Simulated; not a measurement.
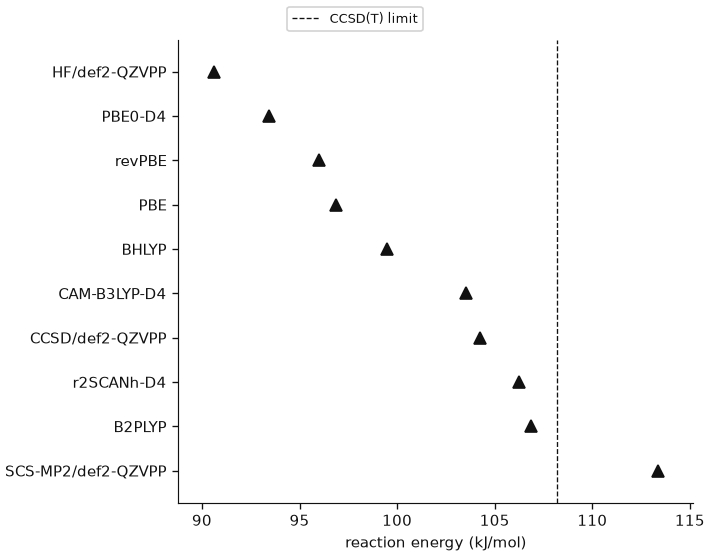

Electronic reaction energy of MgH₂O ([OH][MgH]) + H₂ ([H][H]) → MgH₂ ([MgH2]) + H₂O (O) (SMILES in brackets) at several levels (functionals in def2-TZVPP unless a basis is named), isolated molecules at PBE0-D4 triple-zeta geometries, minima by their frequencies, no zero-point or thermal terms. The line is frozen-core CCSD(T) at the basis limit (MP2 extrapolated from triple and quadruple zeta, plus CCSD(T) less MP2 in a smaller set). B2PLYP holds a correlation term that converges slowly with the basis, so part of the distance to the limit is basis error. No dispersion term is added to revPBE, PBE, BHLYP and B2PLYP. The distance of CCSD/def2-QZVPP and SCS-MP2/def2-QZVPP to the limit includes basis error. The limit lies 7.8 kJ/mol from CCSD(T)/def2-TZVPP, so the line itself is uncertain by a part of that.

**Which level comes closest to the line (CCSD(T) limit), and which misses most?**

Closest B2PLYP (106.8 kJ/mol), against 108.2 kJ/mol; farthest HF/def2-QZVPP (90.6 kJ/mol).

**Give the values.**

```csv
level,kJ/mol,less CCSD(T) limit
HF/def2-QZVPP,90.6,−17.6
PBE0-D4,93.4,−14.8
revPBE,96.0,−12.2
PBE,96.8,−11.3
BHLYP,99.5,−8.7
CAM-B3LYP-D4,103.5,−4.7
CCSD/def2-QZVPP,104.3,−3.9
r2SCANh-D4,106.2,−2.0
B2PLYP,106.8,−1.4
SCS-MP2/def2-QZVPP,113.4,5.2
CCSD(T) limit,108.2,0.0
```

Caveats: outer-core shells are correlated without core-valence functions, which makes the correlated values less sure.
